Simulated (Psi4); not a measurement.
# TlBr: energy and gradient calculation

System: TlBr.
Method: PBE0/def2-SVPD, RKS, core potentials def2 (Psi4 1.11).

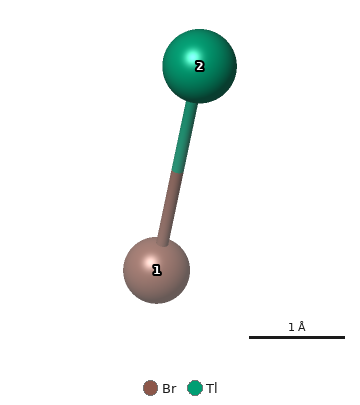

Fig. 1: The structure as given in the input (ball-and-stick view, seen at an oblique angle; atoms are numbered from 1 in the order of the input). Sticks mark near contacts. Bond lengths as drawn: Br–Tl 2.62 Å.

## Input (brtl.inp)
```
memory 1600 mb

molecule system {
  Br     0.000000     0.000000     0.000000
  Tl     0.000000     0.000000     2.618191
  symmetry c1
}

set {
  basis    def2-SVPD
  scf_type df
  guess    modhuckel
}

gradient("pbe0")
print_variables()
```

Launch command:
```bash
psi4 -i brtl.inp -o brtl.out -n 1
```

## What the program printed
```
Psi4 1.11 release

gradient() will perform analytic gradient computation.

   => Loading Basis Set <=

    Name: DEF2-SVPD
    Role: ORBITAL
    Keyword: BASIS

    !!!  WARNING: ECP capability is in beta. Please check occupations closely.  !!!

         ---------------------------------------------------------
                                   SCF
                              RKS Reference
                        1 Threads,   1525 MiB Core
         ---------------------------------------------------------

  ==> Geometry <==

    Molecular point group: c1
    Full point group: C_inf_v

    Geometry (in Angstrom), charge = 0, multiplicity = 1:

       Center              X                  Y                   Z               Mass
    ------------   -----------------  -----------------  -----------------  -----------------
         BR           0.000000000000     0.000000000000    -1.890369419383    78.918337600000
         TL           0.000000000000     0.000000000000     0.727821580617   204.974427800000

  Running in c1 symmetry.

  Rotational constants: A = ************  B =      0.04316  C =      0.04316 [cm^-1]
  Rotational constants: A = ************  B =   1293.87184  C =   1293.87184 [MHz]
  Nuclear repulsion =  148.554956396401195

  Charge       = 0
  Multiplicity = 1
  Electrons    = 56
  Nalpha       = 28
  Nbeta        = 28

  ==> Algorithm <==

  SCF Algorithm Type is DF.
  DIIS enabled.
  MOM disabled.
  Fractional occupation disabled.
  Guess Type is MODHUCKEL.
  Energy threshold   = 1.00e-08
  Density threshold  = 1.00e-08
  Integral threshold = 1.00e-12

  ==> Primary Basis <==

  Basis Set: DEF2-SVPD
    Blend: DEF2-SVPD
    Number of shells: 27
    Number of basis functions: 73
    Number of Cartesian functions: 80
    Spherical Harmonics?: true
    Max angular momentum: 2

  Core potential: DEF2-SVPD
    Number of shells: 4
    Number of ECP primitives: 26
    Number of ECP core electrons: 60
    Max angular momentum: 3

  ==> DFT Potential <==

   => LibXC <=

    Version 7.1.2

   => Composite Functional: PBE0 <=

    PBE0 Hyb-GGA Exchange-Correlation Functional

    Deriv               =              1
    GGA                 =           TRUE
    Meta                =          FALSE

    Exchange Hybrid     =           TRUE
    MP2 Hybrid          =          FALSE

   => Exchange Functionals <=

    0.7500   Perdew, Burke & Ernzerhof

   => Exact (HF) Exchange <=

    0.2500               HF

   => Correlation Functionals <=

    1.0000   Perdew, Burke & Ernzerhof

   => LibXC Density Thresholds  <==

    XC_HYB_GGA_XC_PBEH:  1.00E-15

   => Molecular Quadrature <=

    Radial Scheme          =       TREUTLER
    Pruning Scheme         =           NONE
    Nuclear Scheme         =       TREUTLER

    Blocking Scheme        =         OCTREE
    BS radius alpha        =              1
    Pruning alpha          =              1
    Radial Points          =             75
    Spherical Points       =            302
    Total Points           =          43112
    Total Blocks           =            432
    Max Points             =            256
    Max Functions          =             73
    Weights Tolerance      =       1.00E-15

   => Loading Basis Set <=

    Name: (DEF2-SVPD AUX)
    Role: JKFIT
    Keyword: DF_BASIS_SCF

  ==> Integral Setup <==

  DFHelper Memory: AOs need 0.024 GiB; user supplied 1.047 GiB.
  SCF_SUBTYPE=INCORE selected. In-core MEM_DF algorithm will be used.
  Using in-core AOs.

  ==> MemDFJK: Density-Fitted J/K Matrices <==

    J tasked:                   Yes
    K tasked:                   Yes
    wK tasked:                   No
    Memory [MiB]:              1071
    Algorithm:                 Core
    Schwarz Cutoff:           1E-12
    Mask sparsity (%):       1.2760
    Fitting Condition:        1E-10

   => Auxiliary Basis Set <=

  Basis Set: (DEF2-SVPD AUX)
    Blend: DEF2-UNIVERSAL-JKFIT
    Number of shells: 113
    Number of basis functions: 517
    Number of Cartesian functions: 732
    Spherical Harmonics?: true
    Max angular momentum: 6

  Cached 100.0% of DFT collocation blocks in 0.071 [GiB].

  Minimum eigenvalue in the overlap matrix is 3.5195089520E-03.
  Reciprocal condition number of the overlap matrix is 8.0777680535E-04.
    Using symmetric orthogonalization.

  ==> Pre-Iterations <==

   -------------------------------------------------------
    Irrep   Nso     Nmo     Nalpha   Nbeta   Ndocc  Nsocc
   -------------------------------------------------------
     A         73      73      28      28      28       0
   -------------------------------------------------------
    Total      73      73      28      28      28       0
   -------------------------------------------------------

  ==> Iterations <==

                           Total Energy        Delta E     RMS |[F,P]|

   @DF-RKS iter   1: -2745.94557161769808   -2.74595e+03   2.90378e-02 DIIS/ADIIS
   @DF-RKS iter   2: -2746.09384971128429   -1.48278e-01   6.44400e-03 DIIS/ADIIS
   @DF-RKS iter   3: -2746.10069053333837   -6.84082e-03   5.26197e-03 DIIS/ADIIS
   @DF-RKS iter   4: -2746.14416187121515   -4.34713e-02   7.63660e-04 DIIS/ADIIS
   @DF-RKS iter   5: -2746.14653821149932   -2.37634e-03   8.60122e-05 DIIS
   @DF-RKS iter   6: -2746.14655969831574   -2.14868e-05   3.02915e-05 DIIS
   @DF-RKS iter   7: -2746.14656319611458   -3.49780e-06   1.85701e-06 DIIS
   @DF-RKS iter   8: -2746.14656321681650   -2.07019e-08   4.70387e-07 DIIS
   @DF-RKS iter   9: -2746.14656321789789   -1.08139e-09   8.63345e-08 DIIS
   @DF-RKS iter  10: -2746.14656321793200   -3.41061e-11   2.04775e-08 DIIS
   @DF-RKS iter  11: -2746.14656321793382   -1.81899e-12   1.87914e-09 DIIS
  Energy and wave function converged.

  ==> Post-Iterations <==

   Electrons on quadrature grid:
      Ntotal   =   56.0000267685 ; deviation = 2.677e-05

    Orbital Energies [Eh]
    ---------------------

    Doubly Occupied:

       1A   -483.150126     2A    -62.582693     3A    -56.370993
       4A    -56.370107     5A    -56.370107     6A     -8.727276
       7A     -6.535856     8A     -6.532277     9A     -6.532277
      10A     -5.068172    11A     -3.034257    12A     -3.034257
      13A     -3.028134    14A     -2.622411    15A     -2.621346
      16A     -2.621346    17A     -2.618505    18A     -2.618445
      19A     -0.745701    20A     -0.675462    21A     -0.675461
      22A     -0.670493    23A     -0.670493    24A     -0.662159
      25A     -0.422123    26A     -0.277976    27A     -0.277976
      28A     -0.269090

    Virtual:

      29A     -0.067548    30A     -0.067548    31A     -0.010741
      32A      0.011355    33A      0.066407    34A      0.067229
      35A      0.067229    36A      0.082925    37A      0.082925
      38A      0.092645    39A      0.092645    40A      0.112271
      41A      0.132719    42A      0.203859    43A      0.203859
      44A      0.212872    45A      0.212872    46A      0.217231
      47A      0.246622    48A      0.246622    49A      0.313117
      50A      0.376683    51A      0.395550    52A      0.395550
      53A      0.456516    54A      0.456516    55A      0.503995
      56A      0.671904    57A      0.762777    58A      0.762788
      59A      0.794918    60A      0.794918    61A      0.803786
      62A      0.803786    63A      0.846430    64A      1.056584
      65A      3.625118    66A      3.625400    67A      3.649944
      68A      3.649944    69A      3.688686    70A     18.863458
      71A     18.863458    72A     19.770394    73A     57.114427

    Final Occupation by Irrep:
              A
    DOCC [    28 ]
    NA   [    28 ]
    NB   [    28 ]

  @DF-RKS Final Energy: -2746.14656321793382

   => Energetics <=

    Nuclear Repulsion Energy =            148.5549563964011952
    One-Electron Energy =               -4181.8833622685833689
    Two-Electron Energy =                1367.3206170185603696
    DFT Exchange-Correlation Energy =     -80.1387743643122263
    Empirical Dispersion Energy =           0.0000000000000000
    VV10 Nonlocal Energy =                  0.0000000000000000
    Total Energy =                      -2746.1465632179338172

Computation Completed

Properties will be evaluated at   0.000000,   0.000000,   0.000000 [a0]

Properties computed using the SCF density matrix

 Multipole Moments:

 ------------------------------------------------------------------------------------
     Multipole            Electronic (a.u.)      Nuclear  (a.u.)        Total (a.u.)
 ------------------------------------------------------------------------------------

 L = 1.  Multiply by 2.5417464519 to convert [e a0] to [Debye]
 Dipole X            :         -0.0000000            0.0000000           -0.0000000
 Dipole Y            :          0.0000000            0.0000000            0.0000000
 Dipole Z            :         97.9010966          -96.1467642            1.7543325
 Magnitude           :                                                    1.7543325

 ------------------------------------------------------------------------------------

	total time  =          3 seconds =       0.05 minutes

         ------------------------------------------------------------
                                   SCF GRAD
         ------------------------------------------------------------

  ==> Geometry <==

    Molecular point group: c1
    Full point group: C_inf_v

    Geometry (in Angstrom), charge = 0, multiplicity = 1:

       Center              X                  Y                   Z               Mass
    ------------   -----------------  -----------------  -----------------  -----------------
         BR           0.000000000000     0.000000000000    -1.890369419383    78.918337600000
         TL           0.000000000000     0.000000000000     0.727821580617   204.974427800000

  Nuclear repulsion =  148.554956396401195

  ==> Basis Set <==

  Basis Set: DEF2-SVPD
    Blend: DEF2-SVPD
    Number of shells: 27
    Number of basis functions: 73
    Number of Cartesian functions: 80
    Spherical Harmonics?: true
    Max angular momentum: 2

  Core potential: DEF2-SVPD
    Number of shells: 4
    Number of ECP primitives: 26
    Number of ECP core electrons: 60
    Max angular momentum: 3

  ==> DFJKGrad: Density-Fitted SCF Gradients <==

    Gradient:                    1
    J tasked:                  Yes
    K tasked:                  Yes
    wK tasked:                  No
    Integrals threads:           1
    Memory [MiB]:             1144
    Schwarz Cutoff:          1E-12
    Fitting Condition:       1E-10

   => Auxiliary Basis Set <=

  Basis Set: (DEF2-SVPD AUX)
    Blend: DEF2-UNIVERSAL-JKFIT
    Number of shells: 113
    Number of basis functions: 517
    Number of Cartesian functions: 732
    Spherical Harmonics?: true
    Max angular momentum: 6

  ==> DFT Potential <==

   => LibXC <=

    Version 7.1.2

   => Composite Functional: PBE0 <=

    PBE0 Hyb-GGA Exchange-Correlation Functional

    Deriv               =              1
    GGA                 =           TRUE
    Meta                =          FALSE

    Exchange Hybrid     =           TRUE
    MP2 Hybrid          =          FALSE

   => Exchange Functionals <=

    0.7500   Perdew, Burke & Ernzerhof

   => Exact (HF) Exchange <=

    0.2500               HF

   => Correlation Functionals <=

    1.0000   Perdew, Burke & Ernzerhof

   => LibXC Density Thresholds  <==

    XC_HYB_GGA_XC_PBEH:  1.00E-15

   => Molecular Quadrature <=

    Radial Scheme          =       TREUTLER
    Pruning Scheme         =           NONE
    Nuclear Scheme         =       TREUTLER

    Blocking Scheme        =         OCTREE
    BS radius alpha        =              1
    Pruning alpha          =              1
    Radial Points          =             75
    Spherical Points       =            302
    Total Points           =          43112
    Total Blocks           =            432
    Max Points             =            256
    Max Functions          =             73
    Weights Tolerance      =       1.00E-15

  -Total Gradient:
     Atom            X                  Y                   Z
    ------   -----------------  -----------------  -----------------
       1        0.000000000021    -0.000000000006     0.011381611653
       2       -0.000000000022     0.000000000007    -0.011291560973

	total time  =          1 seconds =       0.02 minutes

  Variable Map:
  ----------------------------------------------------------------------------
  "CURRENT ENERGY"              =>   -2746.146563217934
  "CURRENT REFERENCE ENERGY"    =>   -2746.146563217934
  "DD SOLVATION ENERGY"         =>       0.000000000000
  "DFT FUNCTIONAL TOTAL ENERGY" =>   -2746.146563217934
  "DFT TOTAL ENERGY"            =>   -2746.146563217934
  "DFT VV10 ENERGY"             =>       0.000000000000
  "DFT XC ENERGY"               =>     -80.138774364312
  "GRID ELECTRONS ALPHA"        =>      28.000013384261
  "GRID ELECTRONS BETA"         =>      28.000013384261
  "GRID ELECTRONS TOTAL"        =>      56.000026768522
  "NUCLEAR REPULSION ENERGY"    =>     148.554956396401
  "ONE-ELECTRON ENERGY"         =>   -4181.883362268583
  "PCM POLARIZATION ENERGY"     =>       0.000000000000
  "PE ENERGY"                   =>       0.000000000000
  "SCF ITERATION ENERGY"        =>   -2746.146563217934
  "SCF ITERATIONS"              =>      11.000000000000
  "SCF TOTAL ENERGY"            =>   -2746.146563217934
  "TWO-ELECTRON ENERGY"         =>    1367.320617018560
  "XC GRID RADIAL POINTS"       =>      75.000000000000
  "XC GRID SPHERICAL POINTS"    =>     302.000000000000
  "XC GRID TOTAL POINTS"        =>   43112.000000000000

  Array Variable Map:
  ----------------------------------------------------------------------------
  "CURRENT DIPOLE"              =>      -0.000000003812 ... 1.754332454652 1 by 3
  "CURRENT GRADIENT"            =>       0.000000000021 ... -0.011291560973 2 by 3
  "DFT TOTAL GRADIENT"          =>       0.000000000021 ... -0.011291560973 2 by 3
  "SCF DIPOLE"                  =>      -0.000000003812 ... 1.754332454652 1 by 3
  "SCF TOTAL ENERGIES"          =>   -2745.945571617698 ... -2746.146563217934 1 by 11
  "SCF TOTAL GRADIENT"          =>       0.000000000021 ... -0.011291560973 2 by 3

    Psi4 run time: 0:00:05.00
```

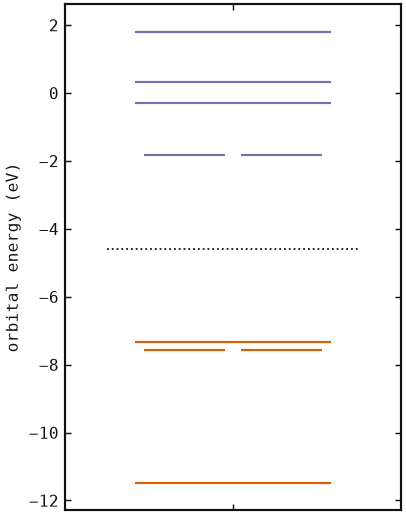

Fig. 2: Orbital energies near the frontier; the dotted line parts filled from empty levels, and levels within 0.02 eV of each other stand side by side. Highest filled −7.32 eV, lowest empty −1.84 eV, 5.48 eV apart.

## Summary

| quantity | value |
| --- | --- |
| outcome | converged |
| total energy | −2746.146563 hartree |
| basis functions | 73 |
| largest force | 0.585 eV/Å |
| HOMO | −7.32 eV |
| LUMO | −1.84 eV |
| dipole moment | 4.46 D |
| hardware | 1 thread of Intel Xeon @ 2.50GHz (Skylake/Cascade Lake), 64 GiB of memory available, shared host |
| wall time | 6.6 s |
| peak memory | 0.3 GiB |
